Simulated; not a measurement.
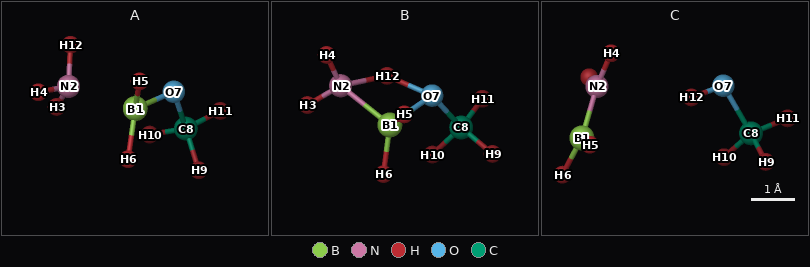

3 geometries from a converged minimum-energy path of CH₈BNO, made up at the start of BNH4 and CH4O, shuffled. Style: ball-and-stick. Shown at a tilt.

All numbers below come from an electronic-structure code, RHF/6-31G*. Settings: 5 movable images; climbing image; force threshold 0.03 eV/Å; iteration limit 60; starting path through a guess of the saddle point.

Q: Which frame is the transition state?

A: B. In order along the path, whose images run from 0 to 6: C (image 0, 0.0 kcal/mol), B (image 4, +27.1 kcal/mol), A (image 6, −8.0 kcal/mol). Breaking: O7–H12 (0.95 → 1.18 at the top → 2.68 Å). Forming: B1–O7 (4.02 → 1.60 at the top → 1.41 Å), N2–H12 (2.38 → 1.32 at the top → 1.00 Å).

Limits of the set-up: the start holds two separate molecules, 2.4 Å apart at their closest, whose relative position is a soft coordinate and is computed without a dispersion correction; Hartree-Fock leaves out electron correlation.

Of two timed runs behind this, the shorter needed 62 s of wall time and the longer 2.3 min, on one thread of Arm Neoverse V2. The hosts were shared, so the times are rough. The program was a development build.
